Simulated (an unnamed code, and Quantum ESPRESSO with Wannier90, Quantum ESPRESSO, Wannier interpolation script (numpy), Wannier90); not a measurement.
**free-standing triangular Re monolayer, spacing 3.288 A in the unnamed code and in Quantum ESPRESSO with Wannier90**

Aim: run one cell of free-standing triangular Re monolayer, spacing 3.288 A through two programs and see how far the Hall conductivities agree.

Program: unnamed code, and Quantum ESPRESSO with Wannier90. Level of theory: PBE, plane waves, spinors with spin–orbit coupling; Wannier interpolation. Results are calculated unless marked as measured.

## (1) Starting point

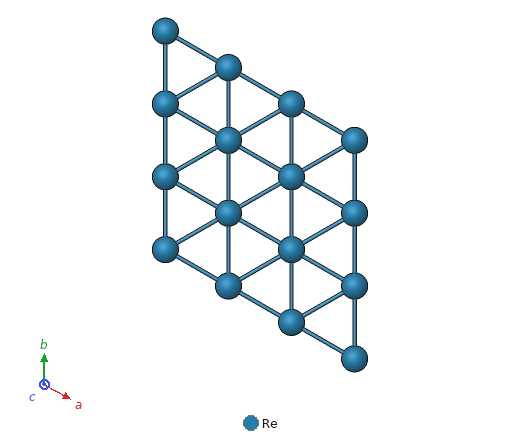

Start, viewed from above; rhenium blue. 3×3×1 cells are drawn. Some periodic images of atoms are drawn too.

The cell holds 1 atom: 1 Re. Cell: a = 3.288 Å, b = 3.288 Å, c = 14.000 Å, α = 90.0°, β = 90.0°, γ = 120.0°. model lattice. Vacuum lies along c.

Structure file:

```cif
data_structure
_symmetry_space_group_name_H-M 'P 1'
_symmetry_Int_Tables_number 1
_cell_length_a 3.2880
_cell_length_b 3.2880
_cell_length_c 14.0000
_cell_angle_alpha 90.000
_cell_angle_beta 90.000
_cell_angle_gamma 120.000
_cell_volume 131.08
loop_
_atom_site_label
_atom_site_type_symbol
_atom_site_fract_x
_atom_site_fract_y
_atom_site_fract_z
_atom_site_occupancy
Re1 Re 0.00000 0.00000 0.50000 1
```

 

## (2) Self-consistent run, the unnamed code

Without spin–orbit coupling the anomalous Hall conductivity of a collinear magnet vanishes, so the run uses two-component states. It also sets the energy scale for the windows of the Wannier step. With the coupling on, the direction of the moments lowers the symmetry and decides which components may be finite. A path through the zone is solved too, as a test for the model.

Starting order: parallel moments, majority spin along (0.00, 0.00, 1.00).

input.yaml

```yaml
crystal:
  lattice:
    - [3.288, 0.0, 0.0]
    - [-1.644, 2.847492, 0.0]
    - [0.0, 0.0, 14.0]
  atoms:
    - { symbol: Re, position: [0.0, 0.0, 0.5], spin: 1.0, spin_axis: [0.0, 0.0, 1.0] }
kpoints:
  mp_grid: { grid: [7, 7, 1] }
  band_path:
    path:
      - [0.0, 0.0, 0.0]
      - [0.4999999689, 4.15e-08, 0.0]
      - [0.3333333126, 0.3333333955, 0.0]
      - [0.0, 0.0, 0.0]
    npoints: 15
scf:
  occupations: { method: fermi_dirac, width: 0.05 }
  n_extra_bands: 13
  max_iter: 120
hamiltonian:
  xc: pbe
  pseudopotentials: { kind: nc_fr }
magnetization:
  noncollinear: true
  spin_orbit: true
basis:
  ecutwfc: 780.0
output:
  write_bands: true
  eigenvalues: true
checkpoint:
  write: ck
```

The run is started by

```console
$ dft run input.yaml --threads 2 --pin off --max-ram 6144MiB --backend cpu --events-out ev --progress --plain --runs-dir out
```

Numbers of over 12 decimals in the logs are rounded to 6 here.

Output:

```text
Warning: basis.ecutwfc = 780 eV is below the records' recommended 979.609905 eV, and the density's cutoff is lower with it unless basis.ecutrho_ratio is high enough to keep the records' density cutoff: compare with a run at a higher cutoff
scf.n_extra_bands = 13 over 15 filled bands (N_el = 15.0): the run solves 28 bands
Engine: dft, aarch64-unknown-linux-gnu
Pseudopotentials: kind: nc_fr
[...]
k-point 0: bands = [... 11 lower, -2.5871, -1.8339, -1.8043, -1.7652, -0.9299, -0.9114, -0.7031, -0.4878, ... 9 higher]
  k-point 1: bands = [... 11 lower, -2.6221, -2.2238, -1.8527, -1.6839, -1.2786, -0.7672, -0.6097, -0.4764, ... 9 higher]
  k-point 2: bands = [... 11 lower, -2.8426, -2.4767, -1.9266, -1.5012, -1.2458, -0.8771, -0.2692, 0.1033, ... 9 higher]
  k-point 7: bands = [... 11 lower, -2.5013, -2.3717, -2.0791, -1.7695, -1.2850, -0.5630, 0.1983, 1.6352, ... 9 higher]
[key lines of the parts left out:]
SCF converged after 20 iterations
Magnetization: |M| = 2.4964 μB,  M = (-0.0000, +0.0000, +2.4964) μB
Free energy (F): -2360.830412 eV
Fermi energy:    -1.364777 eV
```

The job ended after 38 s (2 threads of Arm Neoverse V2, shared host; peak memory 0.71 GiB; 75 s of CPU time).

This step gave:

```yaml
fermi_energy: -1.365 eV
magnetization: 2.496 μB
```

The run ends ferromagnetic, in the typed pattern.

The cutoff lies under the one recommended for these potentials, to save time; total energies need not be converged at it.

## (3) Overlaps and projections

Hall sums need up to millions of k-points, far too many to solve directly. Wannier functions carry the Hamiltonian from a coarse mesh to any point. States in the frozen window are kept exactly on the mesh, and the wide outer window gives the s and p orbitals states to project on.

Trial orbitals: Re 6s, Re 6p and Re 5d (18 spinor functions). The windows are counted from the Fermi energy of the run before: outer to 38.0 eV above it, frozen to 3.0 eV.

input.yaml, the sections that differ from step 2:

```yaml
kpoints:
  mp_grid: { grid: [7, 7, 1] }
checkpoint:
  read: ck
  post_process_only: true
output:
  wannier:
    kmesh: [5, 5, 1]
    projections:
      - { species: Re, l: s, shell: 6 }
      - { species: Re, l: p, shell: 6 }
      - { species: Re, l: d, shell: 5 }
    seedname: w
    disentanglement:
      window: [-6.49, 36.64]
      frozen_window: [-6.49, 1.64]
      conv_tol: 1.0e-07
      mix: 1.0
    minimise: true
    conv_tol: 1.0e-05
    max_iter: 1500
    write_tb: true
    ahc: { kmesh: [15, 15, 1], sigma_tolerance_s_per_cm: 50.0 }
# crystal, scf, hamiltonian, magnetization, basis: as in step 2
```

Output:

```text
[...]
Re: the file doesn't list 6p, so it is added from the neutral free atom
[...]
Crystal: 1 atoms, lattice volume = 131.076 Å³
Basis set: ecut = 780 eV, 6537 PW (Γ)
Bands: 28, of which v1, the nominal top of the filled ones, is band 15 counted from 1 (14 counted from 0)
Symmetry: 12 space group operations + 12 with time reversal
[...]
k-points: 8 of 49 (time reversal used)
[...]
WARN: <dir> 12 periodic images of 12 elements of H(R) lie 4.88e-4 to 1.95e-3 Å beyond their element's nearest image, near the 9.77e-4 Å window within which an element is shared among its images; whether they share it moves the interpolated H(k) by 1.9e-2 eV (Frobenius norm, root mean square over the Brillouin zone); at the model's own mesh points H(k) does not change
[key lines of the parts left out:]
Magnetization: |M| = 2.4964 μB,  M = (+0.0000, +0.0000, +2.4964) μB
Free energy (F): -2360.830412 eV
Fermi energy:    -1.364777 eV
```

It took 3.5 min on 2 threads; peak memory 1.8 GiB.

Numbers from this step:

```yaml
gauge_invariant_spread: 18.50 Å²
total_spread: 23.60 Å²
line_searches_of_the_spread: 74
subspace_iterations: 60
mean_miss_of_frozen_states_between_mesh_points: 0.03073 eV
```

The run warns that some states missed the solver's threshold; the test on the path below shows whether that reached the model.

## (4) Interpolation on dense meshes

Now the model is summed over the zone. Several meshes show the convergence; the finer ones use the symmetry of the state to skip equivalent points.

A script picks the subspace from the projections, lowers the spread by a short descent, and takes spin and orbital operators from the orthonormalised projections. Pairs of states closer than 0.02 eV are damped in the spin and orbital sums (the key broadening serves the optics alone). Meshes are rounded to multiples of the Wannier mesh, and the results are averaged over the point group, which imposes its zeros and equalities. The tops of the windows are set anew from the energies on the Wannier mesh. The key l_leaves_out drops the listed p shells from the orbital operator. The cell holds 14.0 Å along the normal, vacuum included. Logs give S/cm of that cell; tables and results give the sheet's conductance, and components with a current or field along the normal have no meaning. The axis is that of the majority spin, which the programs print as a positive magnetization.

berry.in

```
seed = w
model = projections
fermi_energy = -1.36478
temperature = 200
threads = 2
electrons = 7
moments = -0.000 0.000 1.591
meshes = 55 55 1  125 125 1  185 185 1
reduce_mesh = true
outer_window = -6.49 36.30
frozen_window = -6.49 1.64
subspace_iterations = 15
spread_steps = 150
start = atomic
l_leaves_out = 2  # p shells of the metals
broadening = 0.1
plane = -0.5 -0.5 -0.0  1 0 0  0 1 0
plane_points = 61
node_window = 0.2
node_mesh = 14
tight_binding_limit = true
bands_file = bands.tsv
path = 0 0 0  0.49999997 4.15e-08 0  0.33333331 0.3333334 0  0 0 0
check_window = 1.5
```

The run is started by

```console
$ python berry.py berry.in
```

Output:

```text
Wannier interpolation of Berry-phase quantities

 bands 157, functions 18, k-points 25 (5 5 1), neighbours 8
 states in the outer window: 133 to 148; frozen: 10 to 14
 subspace: Omega_I = 18.0781 A^2 after 15 iterations; least singular value of the projections 1.46e-01; spread descent 150 steps; share on the trial orbitals 0.9507
 total spread 23.4006 A^2
   n      centre (A)                     spread (A^2)
   1   -0.2528    0.1354    7.8230     1.5572
   2   -0.3020    0.0039    7.8358     1.4100
   3   -0.3565    0.1057    6.1742     1.5366
   4   -0.3953   -0.0351    6.1680     1.3842
   5    0.5806   -0.0055    7.4722     1.3236
   6    0.6146   -0.0299    7.5032     1.2843
[...]
sums are averaged over 24 operations of the point group (12 with time reversal)
 Fermi level of the model for 7 electrons at 200 K: -1.3778 eV (-13 meV from the typed one)

 bands on the path within 1.5 eV of the Fermi level: miss against the run's own, r.m.s. 28.7 meV, largest 262 meV (657 levels)
 model ready after 5 s

 anomalous Hall conductivity at the Fermi level (S/cm)
   mesh            T = 0: yz          zx          xy    |  T: yz          zx          xy       seconds   points summed
   55   55    1          0.0         0.0      -469.7  |         0.0         0.0      -487.7       0.8      3025
  125  125    1          0.0         0.0      -456.9  |         0.0         0.0      -514.1       0.5      1625
  185  185    1          0.0         0.0      -468.1  |         0.0         0.0      -497.9       0.9      3325
 mesh 55 55 1: spin Hall z:xy x:yz y:zx     132.5      29.1      94.7; orbital     629.3    -465.5      33.9; Nernst   0.000   0.000  -1.131
 mesh 125 125 1: spin Hall z:xy x:yz y:zx     130.6      28.7      93.9; orbital     632.1    -467.8      34.0; Nernst   0.000   0.000  -0.213
 mesh 185 185 1: spin Hall z:xy x:yz y:zx     129.8      28.8      94.0; orbital     632.1    -467.0      33.8; Nernst   0.000   0.000  -0.725
 without the off-diagonal position elements, mesh 125 125 1, at T:         0.0         0.0      -505.2
 largest part removed by the averaging on the shifted mesh 55 55 1 (noise of model and mesh): ahc 0, shc 87, ohc 122

 at the Fermi level, T = 200 K: states below 7.000, density of states 4.026 /eV a cell
 anomalous Nernst conductivity yz zx xy (A/(m K)):     0.000     0.000    -0.725
 plasma energies xx yy zz (eV):    3.245    3.245    0.000
 spin moment of the model (muB):    0.000    0.000    2.635
 orbital moment about the atoms (muB):   0.0000   0.0000   0.1716
 spin Hall conductivity ((hbar/e) S/cm); rows current, columns field
   x         0.0        0.0        0.0
             0.0        0.0       28.8
             0.0      -94.0        0.0
   y         0.0        0.0      -28.8
             0.0        0.0        0.0
            94.0        0.0        0.0
   z         0.0      129.8        0.0
          -129.8        0.0        0.0
             0.0        0.0        0.0
 orbital (atom-centred) Hall conductivity ((hbar/e) S/cm); rows current, columns field
   x         0.0        0.0        0.0
             0.0        0.0     -467.0
             0.0      -33.8        0.0
   y         0.0        0.0      467.0
             0.0        0.0        0.0
            33.8        0.0        0.0
   z         0.0      632.1        0.0
          -632.1        0.0        0.0
             0.0        0.0        0.0
[...]
curvature map on 61 x 61 points: largest |Omega| x y z (A^2)       23.6        6.3       92.1

 touching points of neighbouring bands within 0.2 eV: 1 found (0 s; the search isn't exhaustive)
    k (fractional)              lower band  E-EF (eV)  Chern number
   0.0172  -0.2167   0.0000        7      -0.028 line or unresolved

 done after 8 s
```

It took 8.9 s on 2 threads; peak memory 0.41 GiB.

The model follows the run's bands within 1.5 eV of the Fermi energy to 29 meV r.m.s. and 262 meV at worst, inside the 50 and 400 meV that were set as limits.

On the meshes from coarse to fine the Hall conductance at 200 K reads -1.762, -1.858 and -1.799 e²/h. The last step changes it by about 3 %.

On the meshes from coarse to fine the spin Hall component z:xy at 200 K reads 0.479, 0.472 and 0.469 (hbar/e) e²/h. The last step changes it by under 1 %, so at the Fermi energy the sum has settled for this model.

T = 200 K, mesh [185, 185, 1]. The anomalous Hall conductivity, xy by shift of the Fermi energy, zero at the neutral filling:

```tsv
shift of the Fermi energy (eV)	anomalous Hall conductivity, xy (e²/h)
-1.4	2.06
-1.2	-0.348
-1.0	-1.16
-0.8	1.12
-0.6	2.49
-0.4	1.09
-0.2	-2.31
0.0	-1.80
0.2	-2.88
0.4	-3.77
0.6	-1.57
0.8	-1.98
1.0	-1.34
1.2	-1.76
1.4	-4.50
```

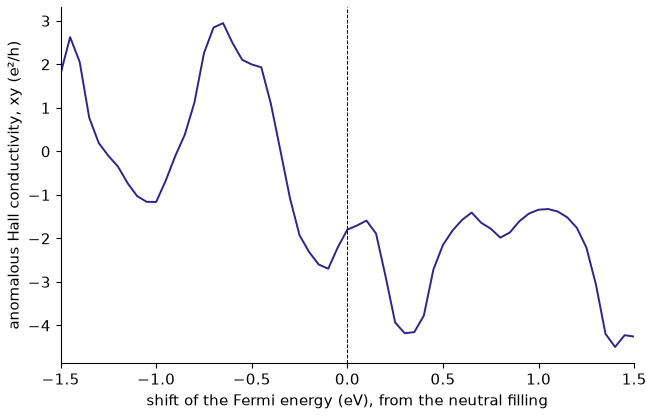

Anomalous Hall conductivity, xy against shift of the Fermi energy.

T = 200 K, mesh [185, 185, 1]. The spin Hall conductivity, z:xy by shift of the Fermi energy, zero at the neutral filling:

```tsv
shift of the Fermi energy (eV)	spin Hall conductivity, z:xy ((hbar/e) e²/h)
-1.50	-1.30
-1.25	-0.801
-1.00	-1.19
-0.75	0.393
-0.50	0.525
-0.25	1.40
0.00	0.469
0.25	-0.044
0.50	-0.466
0.75	-0.238
1.00	-0.013
1.25	0.517
1.50	-0.09
```

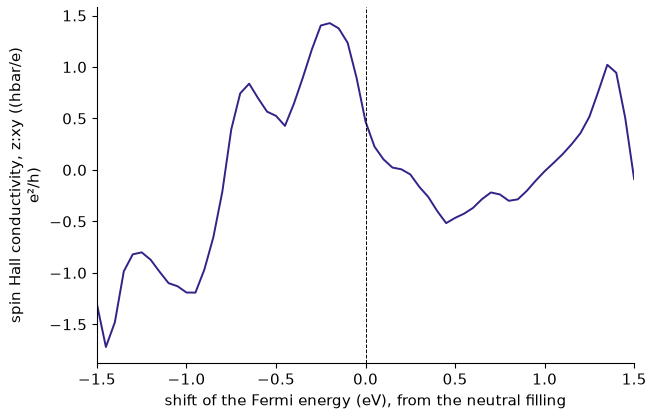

Spin Hall conductivity, z:xy against shift of the Fermi energy.

## (5) SCF on spinors, Quantum ESPRESSO

The second program starts from the same cell and the same pattern of moments (typed as fractions of the valence charge, somewhat larger).

Starting order: parallel moments, majority spin along (0.00, 0.00, 1.00).

scf.in

```
&control
  calculation = 'scf', prefix = 'w', outdir = './tmp', pseudo_dir = './pseudo'
/
&system
  ibrav = 0, nat = 1, ntyp = 1
  ecutwfc = 61
  occupations = 'smearing', smearing = 'fd', degauss = 0.003675
  nbnd = 29
  noncolin = .true., lspinorb = .true.
  starting_magnetization(1) = 0.100, angle1(1) = 0.0000, angle2(1) = 0.0000
/
&electrons
  conv_thr = 1e-09, mixing_beta = 0.4, mixing_mode = 'plain', electron_maxstep = 100
/
CELL_PARAMETERS angstrom
 3.28800000 0.00000000 0.00000000
 -1.64400000 2.84749200 0.00000000
 0.00000000 0.00000000 14.00000000
ATOMIC_SPECIES
 Re 1.0 Re.upf
ATOMIC_POSITIONS crystal
 Re 0.00000000 0.00000000 0.50000000
K_POINTS automatic
 7 7 1 0 0 0
```

The run is started by

```console
$ OMP_NUM_THREADS=1 mpirun -n 2 pw.x -nk 2 -in scf.in > scf.out
```

Output:

```text
[excerpt: banner, timings and solver notes left out]
Program PWSCF v.7.5 starts
     bravais-lattice index     =            0
     lattice parameter (alat)  =       6.2134  a.u.
     unit-cell volume          =     884.5430 (a.u.)^3
     number of atoms/cell      =            1
     number of atomic types    =            1
     number of electrons       =        15.00
     number of Kohn-Sham states=           29
[...]
Called by *egterg:
     Called by h_psi:
     General routines
     Parallel routines
=------------------------------------------------------------------------------=
   JOB DONE.
=------------------------------------------------------------------------------=
=------------------------------------------------------------------------------=
   JOB DONE.
=------------------------------------------------------------------------------=
[key lines of the parts left out:]
total magnetization       =     0.00    -0.00     2.51 Bohr mag/cell
!    total energy              =    -173.51783837 Ry
the Fermi energy is    -1.3499 ev
convergence has been achieved in  18 iterations
```

Read from the output:

* Fermi energy: -1.350 eV
* magnetization: 0, 0, 2.51 μB
* absolute magnetization: 2.52 μB

The run ends ferromagnetic, in the typed pattern.

## (6) Non-self-consistent run

This interface needs every point of a uniform mesh, without symmetry, and many empty states for the outer window.

nscf.in

```
&control
  calculation = 'nscf', prefix = 'w', outdir = './tmp', pseudo_dir = './pseudo', verbosity = 'low'
/
&system
  ibrav = 0, nat = 1, ntyp = 1
  ecutwfc = 61
  occupations = 'smearing', smearing = 'fd', degauss = 0.003675
  nbnd = 89
  noncolin = .true., lspinorb = .true.
  starting_magnetization(1) = 0.100, angle1(1) = 0.0000, angle2(1) = 0.0000
  nosym = .true., noinv = .true.
/
&electrons
  conv_thr = 1e-09, mixing_beta = 0.4, mixing_mode = 'plain', electron_maxstep = 100, diago_full_acc = .true.
/
CELL_PARAMETERS angstrom
 3.28800000 0.00000000 0.00000000
 -1.64400000 2.84749200 0.00000000
 0.00000000 0.00000000 14.00000000
ATOMIC_SPECIES
 Re 1.0 Re.upf
ATOMIC_POSITIONS crystal
 Re 0.00000000 0.00000000 0.50000000
K_POINTS crystal
25
 0.0000000000 0.0000000000 0.0000000000 0.04000000
 0.0000000000 0.2000000000 0.0000000000 0.04000000
 0.0000000000 0.4000000000 0.0000000000 0.04000000
 ... (the rest of the uniform mesh)
```

The run is started by

```console
$ OMP_NUM_THREADS=1 mpirun -n 2 pw.x -nk 2 -in nscf.in > nscf.out
```

Output:

```text
[excerpt: banner, timings and solver notes left out]
[banner, memory and clock lines left out]
     bravais-lattice index     =            0
     lattice parameter (alat)  =       6.2134  a.u.
     unit-cell volume          =     884.5430 (a.u.)^3
     number of atoms/cell      =            1
     number of atomic types    =            1
     number of electrons       =        15.00
     number of Kohn-Sham states=           89
     kinetic-energy cutoff     =      61.0000  Ry
     charge density cutoff     =     244.0000  Ry
[...]
17.0063  17.0520  17.3154  17.4647  17.4819  17.6177  17.7003  18.0200
    18.1671  18.2858  19.1956  19.8064  20.0792  20.4690  20.9216  21.2070
    21.5656  21.6785  22.0096  22.0478  22.3799  22.4522  22.9824  23.0485
    23.0896  23.2194  23.4173  23.4483  23.4815  23.6875  23.9238  24.1995
    24.3738
     the Fermi energy is    -1.3199 ev
     (compare with:    -1.3499 eV, computed in scf)
     XML data file, pseudopotentials, collected wavefunctions
```

## (7) The interface to Wannier90

Overlaps between neighbouring points give spreads and the position operator; the spin matrices serve the spin current.

pw2wan.in

```
&inputpp
  outdir = './tmp', prefix = 'w', seedname = 'w'
  write_mmn = .true., write_amn = .true., write_spn = .true., spn_formatted = .true.
/
```

The run is started by

```console
$ OMP_NUM_THREADS=1 mpirun -n 2 pw2wannier90.x -in pw2wan.in > pw2wannier90.out
```

Output:

```text
[excerpt: banner, timings and solver notes left out]
[banner, memory and clock lines left out]
     Reading nscf_save data
     ./tmp/w.save/
     IMPORTANT: XC functional enforced from input :
     Exchange-correlation= PBE
                           (   1   4   3   4   0   0   0)
     Any further DFT definition will be discarded
     Please, verify this is what you really want
     Reading collected, re-writing distributed wavefunctions
      Spin CASE ( non-collinear )
  Wannier mode is: standalone
  -----------------
  *** Reading nnkp
  -----------------
[...]
0.000000    0.000000    2.128954  1  1  1    1.000000
[... cut ...]
  *** Compute  A projections
  Number of local k points =       25
  AMN calculated
  ---------------
  *** Compute  M
  ---------------
  Number of local k points =       25
  MMN calculated
  ------------------
  *** Compute  Spin
  ------------------
  Number of local k points =       25
  SPIN calculated
  *** Orbital terms are not computed
  *** SHC terms are not computed
  ----------------
  *** Write bands
  ----------------
  *** Plot info is not printed
  *** Parity info is not printed
  ------------
  *** Stop pp
  ------------
     Internal routines:
     Internal routines:
```

(Part 1 of 2 ends here.)

[Logs and program files are shortened in this print: banners, set-up blocks, solver, clock and traceback lines can be left out without a mark of their own.]

[Logs are printed without paths, hosts, clocks, repeated set-up lines and the standing remarks that a program may print on its own settings, such as how far it seeks lower states.]

[Hosts, paths, dates, database ids (printed as entryN), source tags and the programs' standing remarks are cut or masked in the printed files.]

[Where a cell is said to come from a database of computed structures, the database is the Materials Project.]

[Lattice constants of own cells that a recipe calls measured were typed without a cited source.]
